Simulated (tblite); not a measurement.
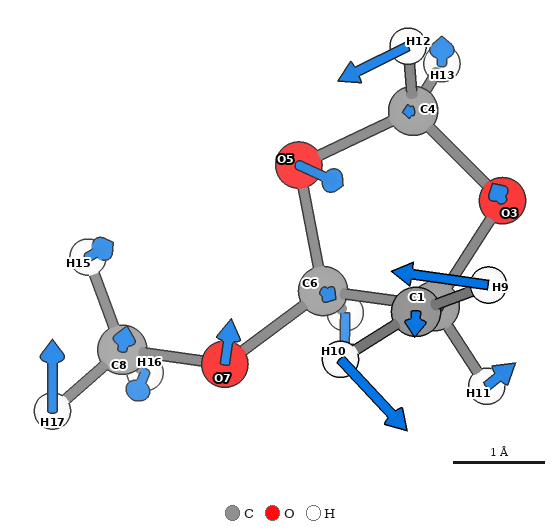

This is a relaxation of C5H9O3 (multiplicity 2). The starting structure is drawn; blue arrows show the displacements, at their true length. The two geometries are superimposed by the best rigid fit.

A ball-and-stick model, seen from a free direction.

The calculation used GFN2-xTB geometry optimisation, gas phase (tblite). 

What did the optimiser do to the structure, and how much energy did it gain?

After 114 geometry steps the energy has fallen by 34.5 kJ/mol. An H atom moves most after the best rigid fit: 1.13 Å. By element the largest moves are H 1.13 Å, O 0.96 Å, C 0.35 Å. Some distances before and after: C–C 1.530 → 1.583 Å, C–O 1.439 → 1.394 Å, C–H 1.085 → 1.106 Å, C–C 1.482 → 1.464 Å. Bond angles that change, for instance: C–C–O 108.6° → 113.1°, O–C–O 110.7° → 106.1°, C–C–O 112.7° → 108.6°. Among other motions, torsion angles change about C–C by about 55°. The run took 0.67 s on 1 thread of Arm Neoverse V1 (shared host).
